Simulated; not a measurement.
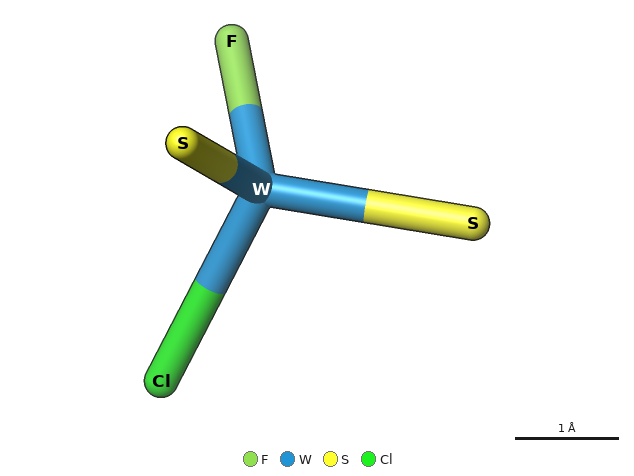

The structure as it stands in the input.

The calculation was set up as follows.

```yaml
crystal:
  periodic: [false, false, false]
  atoms:
    - {symbol: F, position_ang: [-0.639281, -0.365117, 1.771435]}
    - {symbol: W, position_ang: [-0.017961, -0.032290, 0.068964]}
    - {symbol: S, position_ang: [1.953392, -0.765241, -0.108556]}
    - {symbol: S, position_ang: [-1.223985, -1.059603, -1.325703]}
    - {symbol: Cl, position_ang: [-0.022165, 2.148650, -0.447540]}
basis:
  gaussian: {orbitals: def2-SVP}
hamiltonian: {xc: {name: r2SCAN}}
correlation: {method: rpa}
md: {timestep: 0.5 fs, n_steps: 20, ensemble: nvt_langevin, temperature: 1000, initial_velocities: maxwell_boltzmann, friction: 0.01, seed: 565}
```

Command:

```sh
dft run in.yaml --threads 4 --pin off --events-out ev --progress --plain --max-ram 10444MiB
```

Result:

```
Error: forces are implemented only for Hartree–Fock and Kohn–Sham states of molecules, for MP2, coupled cluster and FCI on these and for active spaces without a correction or with SC-NEVPT2: ask for no forces
```

The input was rejected before any iteration.

Timing: the calculation behind this (5 atoms in its input) lasted 0.05 s of wall time on 4 threads of Arm Neoverse V1. The host was shared, and the program was a development build.
